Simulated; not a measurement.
# AlFH4O2Si: molecular dynamics, part 2 of 2

Purpose: to follow the molecule's vibrations and see whether its bonds hold. The start is relaxed first. Runs: 100 steps of 0.5 fs under a Langevin thermostat at 1500 K; 100 steps of 0.5 fs under a Nosé-Hoover thermostat at 300 K; 100 steps of 0.25 fs under a Langevin thermostat at 2000 K.

RKS CAM-B3LYP/STO-3G. The steps go on from the part before.

### Step 10. The trajectory

One step in 6; energies are changes from step 0:

```
time (fs)  T (K)  potential energy change (meV/atom)  conserved energy change (meV/atom)
      0.0    300                                 0.0                                0.00
      3.0    206                                 9.5                                0.09
      6.0     95                                20.7                                0.13
      9.0     89                                21.3                                0.07
     12.0    168                                13.4                                0.06
     15.0    192                                11.1                                0.11
     18.0    181                                12.3                                0.03
     21.0    104                                20.1                                0.08
     24.0    102                                20.4                                0.13
     27.0    181                                12.5                                0.06
     30.0    214                                 9.3                                0.02
     33.0    126                                18.4                                0.13
     36.0     89                                22.2                                0.09
     39.0    129                                18.3                                0.05
     42.0    181                                13.3                                0.11
     45.0    211                                10.5                                0.08
     48.0    157                                16.2                                0.04
     50.0     84                                23.8                                0.15
```

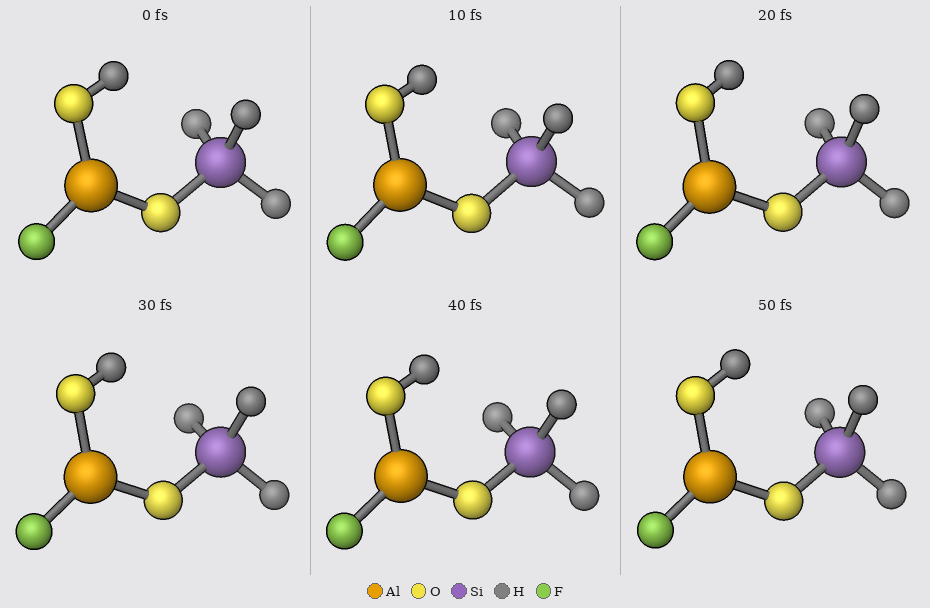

The system at six times, viewed from a free direction. Sticks join atoms within a bonding distance in each frame.

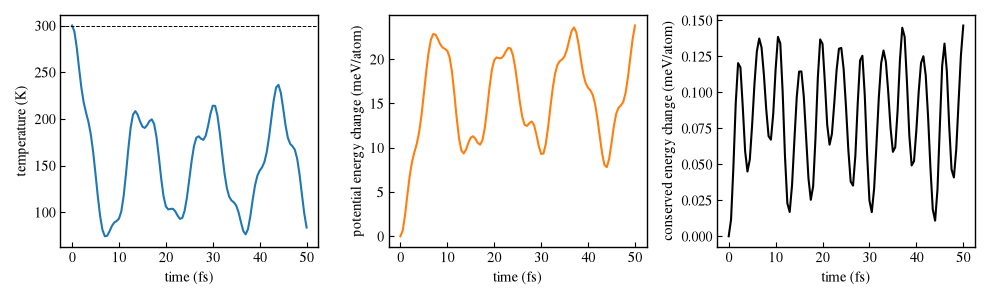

Time series of the run, each on its own scale. The dashed line is the set temperature.

### Step 11. Frames from the trajectory

Positions (Å) and forces (eV/Å):

```xyz
9
time_fs=6.0 T=95 dE=0.1864
Al   -0.004   -0.077   -0.004    2.028    0.049    0.716
O     0.066   -0.355    1.659   -0.760    0.200    0.330
Si   -1.319   -0.495    2.657    1.180   -0.888   -0.869
H    -2.105   -1.626    2.201   -0.387    0.422   -0.175
H    -0.881   -0.977    3.947    0.013    0.611    0.124
H    -2.084    0.738    2.690   -0.028   -0.254    0.188
F     1.433    0.171   -0.763   -0.771   -0.128    0.366
O    -1.389   -0.104   -0.924   -2.160   -0.149    0.478
H    -2.153   -0.227   -0.215    0.886    0.136   -1.157
9
time_fs=12.5 T=191 dE=0.0997
Al    0.010   -0.067   -0.010    1.015   -0.131    0.834
O     0.065   -0.378    1.659   -0.854    0.328    0.210
Si   -1.325   -0.494    2.667    1.134   -0.496   -1.148
H    -2.152   -1.575    2.182   -0.282    0.123   -0.025
H    -0.895   -0.908    3.974    0.057    0.269    0.154
H    -2.117    0.716    2.726    0.075   -0.037    0.044
F     1.437    0.177   -0.772   -0.531   -0.089    0.263
O    -1.399   -0.117   -0.920   -0.115    0.125   -0.544
H    -2.145   -0.169   -0.246   -0.500   -0.092    0.211
9
time_fs=19.0 T=136 dE=0.1514
Al    0.037   -0.059   -0.003   -1.592   -0.415    0.606
O     0.043   -0.393    1.664   -0.245    0.278   -0.295
Si   -1.317   -0.501    2.661   -0.088    0.279   -0.260
H    -2.286   -1.464    2.163    0.370   -0.197    0.279
H    -0.893   -0.735    4.028    0.013   -0.389   -0.352
H    -2.123    0.692    2.772    0.235    0.279   -0.267
F     1.431    0.182   -0.777    0.299    0.043   -0.108
O    -1.420   -0.128   -0.923    2.085    0.205   -0.701
H    -2.188   -0.141   -0.301   -1.077   -0.084    1.098
9
time_fs=25.0 T=135 dE=0.1533
Al    0.045   -0.058    0.011   -1.874   -0.400    0.105
O     0.018   -0.401    1.663    0.507    0.094   -0.668
Si   -1.309   -0.503    2.652   -0.611    1.042    0.110
H    -2.318   -1.437    2.224    0.159   -0.438    0.068
H    -0.877   -0.697    4.003    0.122   -0.523    0.126
H    -2.045    0.744    2.732    0.135    0.047   -0.223
F     1.429    0.187   -0.782    0.268    0.032   -0.020
O    -1.420   -0.134   -0.925    0.161    0.194    1.053
H    -2.232   -0.136   -0.269    1.134   -0.048   -0.552
9
time_fs=31.0 T=203 dE=0.0940
Al    0.031   -0.060    0.026   -0.059   -0.074   -1.015
O     0.002   -0.407    1.648    0.723   -0.187   -0.228
Si   -1.308   -0.494    2.644   -0.281    0.109    0.663
H    -2.281   -1.524    2.312    0.111    0.266   -0.152
H    -0.835   -0.812    3.979   -0.124    0.178   -0.210
H    -1.938    0.816    2.629   -0.245   -0.295    0.212
F     1.430    0.193   -0.787   -0.503   -0.101    0.477
O    -1.401   -0.135   -0.916   -0.026    0.164    0.718
H    -2.165   -0.149   -0.224    0.405   -0.059   -0.466
9
time_fs=37.5 T=82 dE=0.2073
Al    0.015   -0.064    0.029    1.681    0.204   -1.244
O     0.002   -0.418    1.628    0.371   -0.271    0.677
Si   -1.309   -0.484    2.643    0.462   -0.190   -0.055
H    -2.226   -1.550    2.341   -0.401    0.144   -0.400
H    -0.817   -0.882    3.926    0.041    0.422    0.454
H    -1.923    0.826    2.592   -0.376   -0.202    0.397
F     1.422    0.197   -0.783   -0.718   -0.134    0.595
O    -1.372   -0.133   -0.898    0.448    0.197   -1.288
H    -2.092   -0.189   -0.226   -1.507   -0.171    0.863
9
time_fs=44.0 T=236 dE=0.0703
Al    0.021   -0.066    0.015    0.637   -0.065    0.208
O     0.011   -0.435    1.623    0.108    0.041    0.703
Si   -1.305   -0.477    2.643   -0.068   -0.386    0.233
H    -2.274   -1.493    2.244    0.235    0.176    0.108
H    -0.811   -0.794    3.974   -0.221    0.095   -0.288
H    -2.040    0.769    2.692    0.121    0.013    0.001
F     1.401    0.199   -0.768    0.428    0.091   -0.115
O    -1.360   -0.128   -0.890   -1.019    0.104   -0.943
H    -2.142   -0.258   -0.265   -0.222   -0.070    0.093
9
time_fs=50.0 T=84 dE=0.2142
Al    0.034   -0.069    0.005   -1.632   -0.541    1.327
O     0.023   -0.451    1.633    0.165    0.359    0.139
Si   -1.302   -0.474    2.644   -0.450    0.461   -0.104
H    -2.279   -1.414    2.167    0.035   -0.527    0.197
H    -0.854   -0.689    3.984    0.135   -0.546    0.206
H    -2.118    0.713    2.794    0.371    0.327   -0.418
F     1.389    0.202   -0.756    1.598    0.340   -0.815
O    -1.373   -0.121   -0.899   -1.692   -0.196    0.095
H    -2.213   -0.345   -0.318    1.469    0.323   -0.628
```

On run 2: Against a set 300 K the second half averages 156 K with a spread of 44 K; 16 meV/atom has gone into potential energy, and a thermostat that acts over some 100 fs has not made it up in 50 fs. The conserved energy strays from its start by at most 0.15 meV/atom, 0.9 % of the mean kinetic energy, which is good for a step of 0.5 fs. The bonds all hold.

### Step 12. Run 3

100 steps of 0.25 fs under a Langevin thermostat at 2000 K, from the relaxed start.

Contents of input.yaml:

```yaml
crystal:
  periodic: [false, false, false]
  atoms:
    - { symbol: Al, position_ang: [0.006128, -0.085647, 0.010102] }
    - { symbol: O, position_ang: [0.050308, -0.329208, 1.664892] }
    - { symbol: Si, position_ang: [-1.297968, -0.507251, 2.63796] }
    - { symbol: H, position_ang: [-2.187491, -1.546027, 2.166116] }
    - { symbol: H, position_ang: [-0.862319, -0.852013, 3.96681] }
    - { symbol: H, position_ang: [-2.075854, 0.709182, 2.713711] }
    - { symbol: F, position_ang: [1.416833, 0.162147, -0.747462] }
    - { symbol: O, position_ang: [-1.403447, -0.091792, -0.932253] }
    - { symbol: H, position_ang: [-2.17839, -0.286792, -0.303376] }
basis:
  gaussian: { orbitals: STO-3G }
hamiltonian:
  xc: cam_b3lyp
md:
  timestep: 0.25
  n_steps: 100
  ensemble: nvt_langevin
  temperature: 2000.0
  initial_velocities: maxwell_boltzmann
  seed: 136432
  friction: 0.02
```

Launch:

```bash
$ dft run input.yaml --threads 1 --pin off --max-ram 2048MiB --backend cpu --events-out ev --progress --plain --runs-dir out
```

The program printed (excerpt; [...] marks lines left out):

```text
Warning: RAYON_NUM_THREADS=1 ignored (pool sized by the plan → 1); use --threads N
[...]
Functional definition: CAM-B3LYP
[...]
509 factors; integrals over basis functions are off by at most 2.4e-5 eV
192 factors; integrals over basis functions are off by at most 5.3e-7 eV
[...]
mean field -21082.59989544 eV, -774.7712558580 hartree, gradient 5.0e-5 eV, S^2 0.000000; 0 other end points of the search recorded, 0 dependent functions left out
[...]
reference -21082.59997991 eV, -774.7712589623 hartree; 28, 28 occupied and 9, 9 virtual orbitals, 509 factors
md step     0: t =     0.00 fs  T =  1777.8 K  F+E_penalty+E_count = -21082.59989544 eV  E_kin = 2.068160 eV  (22 SCF iters)
[...]
md step    12: t =     3.00 fs  T =  1861.3 K  F+E_penalty+E_count = -21082.25197255 eV  E_kin = 2.165284 eV  (27 SCF iters)
[...]
md step    24: t =     6.00 fs  T =  1467.8 K  F+E_penalty+E_count = -21081.94486199 eV  E_kin = 1.707597 eV  (23 SCF iters)
[...]
md step    36: t =     9.00 fs  T =  1860.0 K  F+E_penalty+E_count = -21081.81418337 eV  E_kin = 2.163842 eV  (29 SCF iters)
[...]
md step    48: t =    12.00 fs  T =  1804.8 K  F+E_penalty+E_count = -21081.74454250 eV  E_kin = 2.099648 eV  (28 SCF iters)
md step    49: t =    12.25 fs  T =  1794.9 K  F+E_penalty+E_count = -21081.76726438 eV  E_kin = 2.088095 eV  (29 SCF iters)
```

### Step 13. The output, continued: dynamics from the start

Output, continued (excerpt; [...] marks lines left out):

```text
md step    50: t =    12.50 fs  T =  1733.7 K  F+E_penalty+E_count = -21081.78178290 eV  E_kin = 2.016862 eV  (28 SCF iters)
[...]
md step    62: t =    15.50 fs  T =  1551.3 K  F+E_penalty+E_count = -21081.44824517 eV  E_kin = 1.804653 eV  (22 SCF iters)
[...]
md step    74: t =    18.50 fs  T =  1638.6 K  F+E_penalty+E_count = -21081.70114625 eV  E_kin = 1.906303 eV  (28 SCF iters)
[...]
md step    86: t =    21.50 fs  T =  1124.0 K  F+E_penalty+E_count = -21081.59839581 eV  E_kin = 1.307573 eV  (29 SCF iters)
[...]
md step    98: t =    24.50 fs  T =  1439.6 K  F+E_penalty+E_count = -21081.83623880 eV  E_kin = 1.674777 eV  (29 SCF iters)
[...]
md step    99: t =    24.75 fs  T =  1406.9 K  F+E_penalty+E_count = -21081.86798743 eV  E_kin = 1.636759 eV  (29 SCF iters)
[...]
md step   100: t =    25.00 fs  T =  1529.1 K  F+E_penalty+E_count = -21081.89219657 eV  E_kin = 1.778908 eV  (24 SCF iters)
Total energy: -21081.89228249 eV, -774.7452515616 hartree
Atom 0 at     0.111119    -0.222525    -0.023398 Å, force    -1.452610    -0.196743     1.504896 eV/Å
Atom 1 at     0.075860    -0.562940     1.678550 Å, force    -2.771763     0.572609    -0.194352 eV/Å
Atom 2 at    -1.505210    -0.272748     2.458312 Å, force     0.294647    -1.245492     0.432661 eV/Å
Atom 3 at    -2.655112    -1.210224     2.292188 Å, force     1.521980    -0.162249    -0.112300 eV/Å
Atom 4 at    -1.220072    -0.244280     3.902872 Å, force    -0.116087     0.075767    -0.843532 eV/Å
Atom 5 at    -2.314907     0.866688     2.130848 Å, force     0.774136     0.861875    -0.263037 eV/Å
Atom 6 at     1.578646     0.148539    -0.490867 Å, force     1.468462     0.210525    -0.637986 eV/Å
Atom 7 at    -1.039797    -0.066841    -1.245163 Å, force    -1.372502     0.034782    -0.049905 eV/Å
Atom 8 at    -2.049952    -0.075619    -0.986960 Å, force     1.653737    -0.151074     0.163556 eV/Å
Dipole moment:    -0.266862    -0.063025    -0.006612 e Å
```

Run time: 90 s. Hardware: 1 thread of AMD EPYC 9B45 (Zen 5), shared host; peak memory 0.13 GiB.

### Step 14. Frames and traces

The trajectory, every 8 steps (energies from step 0):

```
time (fs)  T (K)  potential energy change (meV/atom)
      0.0   1778                                 0.0
      2.0   1829                                30.5
      4.0   1804                                48.2
      6.0   1468                                72.8
      8.0   1479                                82.2
     10.0   1679                               101.1
     12.0   1805                                95.0
     14.0   1678                               107.4
     16.0   1400                               126.8
     18.0   1590                               100.6
     20.0   1593                               107.5
     22.0   1239                               113.8
     24.0   1323                                93.8
     25.0   1529                                78.6
```

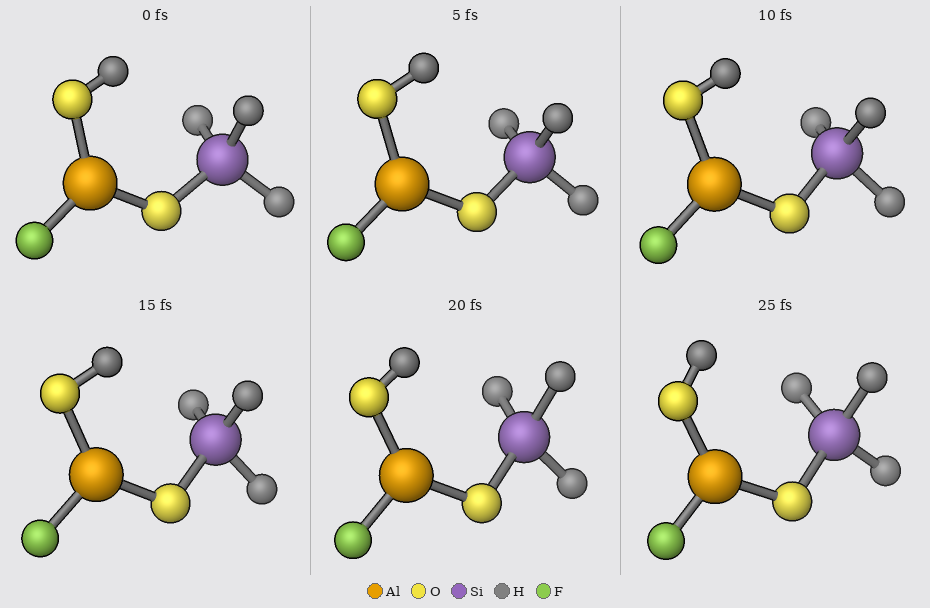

Six frames of the run, seen from a free direction. Sticks join atoms within a bonding distance in each frame.

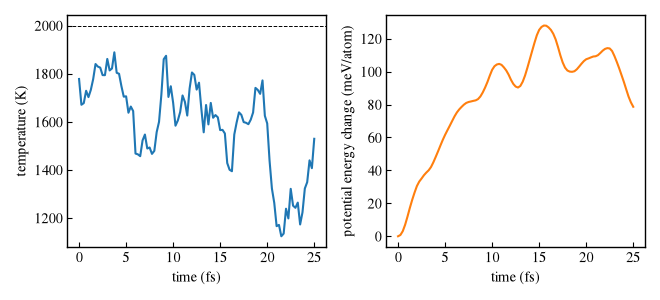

Time series of the run, each on its own scale. The dashed line is the set temperature.

### Step 15. Positions and forces

Extended XYZ, with forces in eV/Å:

```xyz
9
time_fs=3.0 T=1861 dE=0.3479
Al    0.014   -0.112    0.022   -0.934   -0.115    0.337
O     0.046   -0.383    1.713    1.067    0.500   -2.156
Si   -1.316   -0.472    2.621    0.555    3.080    1.935
H    -2.061   -1.520    2.194   -2.095   -1.864   -0.834
H    -0.888   -0.749    3.951    0.071   -0.280    0.467
H    -2.038    0.838    2.776    0.280   -1.286   -0.573
F     1.426    0.165   -0.720    0.073    0.014    0.020
O    -1.396   -0.078   -0.993    1.357    0.094    0.471
H    -2.151   -0.459   -0.442   -0.374   -0.144    0.334
9
time_fs=6.2 T=1465 dE=0.6765
Al    0.017   -0.141    0.034   -0.942   -0.138    0.428
O     0.056   -0.446    1.744    0.920    0.902   -2.877
Si   -1.353   -0.422    2.602   -0.328   -0.443    1.172
H    -2.046   -1.654    2.147   -0.589    1.198    0.354
H    -0.870   -0.690    3.919   -0.257   -0.210    0.537
H    -2.022    0.904    2.787   -0.009   -1.209   -0.798
F     1.445    0.165   -0.678   -0.117   -0.034    0.091
O    -1.369   -0.065   -1.054   -1.051   -1.445    2.334
H    -2.195   -0.560   -0.531    2.374    1.379   -1.241
9
time_fs=9.5 T=1703 dE=0.8430
Al    0.015   -0.168    0.040   -0.143    0.339   -0.827
O     0.075   -0.493    1.737   -0.272    0.996   -2.189
Si   -1.391   -0.380    2.567    1.514   -4.035    1.537
H    -2.123   -1.676    2.130    0.117    2.294    0.642
H    -0.831   -0.649    3.904   -0.883    0.007   -0.378
H    -2.040    0.849    2.778   -0.944    0.885   -0.701
F     1.470    0.171   -0.637   -0.616   -0.184    0.314
O    -1.330   -0.052   -1.114    2.766    0.468    0.871
H    -2.058   -0.516   -0.627   -1.539   -0.770    0.732
9
time_fs=12.5 T=1734 dE=0.8181
Al    0.029   -0.190    0.040    0.690    0.820   -2.119
O     0.094   -0.520    1.712   -1.439    0.863   -1.083
Si   -1.422   -0.349    2.533    2.967   -1.896    1.529
H    -2.187   -1.528    2.180   -0.629    0.580   -0.030
H    -0.817   -0.584    3.829   -0.828   -0.183    0.261
H    -2.065    0.893    2.776   -0.641    0.604   -0.874
F     1.509    0.177   -0.611   -1.148   -0.354    0.527
O    -1.275   -0.042   -1.171    1.863   -0.214    1.782
H    -2.008   -0.521   -0.660   -0.834   -0.219    0.007
9
time_fs=15.5 T=1551 dE=1.1516
Al    0.041   -0.198    0.039    1.638    0.985   -2.643
O     0.100   -0.546    1.691   -2.166    0.620   -0.365
Si   -1.443   -0.330    2.498    3.228    3.292    1.767
H    -2.314   -1.319    2.238   -2.107   -2.230   -0.795
H    -0.829   -0.487    3.769   -0.597   -0.375    1.036
H    -2.195    0.988    2.715    1.018   -1.457   -1.163
F     1.550    0.180   -0.588   -1.694   -0.485    0.704
O    -1.210   -0.044   -1.203   -1.226   -1.658    3.001
H    -2.042   -0.531   -0.677    1.906    1.309   -1.541
9
time_fs=18.8 T=1741 dE=0.9020
Al    0.057   -0.206    0.022    1.543    0.810   -2.036
O     0.105   -0.561    1.683   -2.736    0.602   -0.199
Si   -1.461   -0.297    2.473   -0.225    0.177    0.616
H    -2.580   -1.251    2.236    1.326    0.080   -0.083
H    -0.891   -0.418    3.779   -0.680   -0.174    0.670
H    -2.329    0.950    2.528    1.682   -0.792   -0.683
F     1.570    0.177   -0.554   -1.354   -0.406    0.476
O    -1.151   -0.059   -1.227    1.406   -0.012    1.013
H    -1.982   -0.414   -0.791   -0.961   -0.285    0.226
9
time_fs=22.0 T=1239 dE=1.0240
Al    0.086   -0.217   -0.003    0.053    0.273   -0.321
O     0.095   -0.569    1.680   -2.930    0.655   -0.129
Si   -1.485   -0.278    2.458    0.218   -3.541    1.400
H    -2.726   -1.242    2.239    2.823    0.756    0.171
H    -1.041   -0.339    3.887   -0.766    0.036   -1.188
H    -2.316    0.828    2.319    0.173    2.109   -0.583
F     1.573    0.162   -0.524    0.059   -0.100   -0.112
O    -1.094   -0.061   -1.238    1.284    0.049    0.254
H    -2.006   -0.223   -0.869   -0.914   -0.237    0.508
9
time_fs=25.0 T=1529 dE=0.7077
Al    0.111   -0.223   -0.023   -1.453   -0.197    1.505
O     0.076   -0.563    1.679   -2.772    0.573   -0.194
Si   -1.505   -0.273    2.458    0.295   -1.246    0.433
H    -2.655   -1.210    2.292    1.522   -0.162   -0.112
H    -1.220   -0.244    3.903   -0.116    0.076   -0.844
H    -2.315    0.867    2.131    0.774    0.862   -0.263
F     1.579    0.148   -0.491    1.468    0.210   -0.638
O    -1.040   -0.067   -1.245   -1.373    0.035   -0.050
H    -2.050   -0.076   -0.987    1.654   -0.151    0.164
```

On run 3: Against a set 2000 K the second half averages 1483 K with a spread of 191 K; 107 meV/atom has gone into potential energy, and a thermostat that acts over some 50 fs has not made it up in 25 fs. The bonding pattern survives the run.

### Step 16. What came out

The summary covers parts 1 to 2.

```
                                     quantity                                     value
                      relaxation of the start                  17 moves, 0.593 eV lower
                                run 1: length                       100 steps of 0.5 fs
      run 1: temperature, first and last step                           1333 and 1229 K
              run 1: temperature, second half            mean 832 K, from 583 to 1258 K
         run 1: potential energy, second half   +92 meV/atom from this run's first step
                run 1: bonds formed or broken                                         0
                                run 2: length                       100 steps of 0.5 fs
      run 2: temperature, first and last step                              300 and 84 K
              run 2: temperature, second half              mean 156 K, from 76 to 236 K
         run 2: potential energy, second half   +16 meV/atom from this run's first step
run 2: largest change of the conserved energy                             0.15 meV/atom
                run 2: bonds formed or broken                                         0
                                run 3: length                      100 steps of 0.25 fs
      run 3: temperature, first and last step                           1778 and 1529 K
              run 3: temperature, second half          mean 1483 K, from 1124 to 1772 K
         run 3: potential energy, second half  +107 meV/atom from this run's first step
                run 3: bonds formed or broken                                         0
```

Mean temperatures of the second halves: 832 K, 156 K, 1483 K. No bond formed or broke in any run. 25 fs on 9 atoms is far too short and small for converged averages. The nuclei move classically, without zero-point motion, which matters most for hydrogen. The basis is very small, so the numbers are rough.
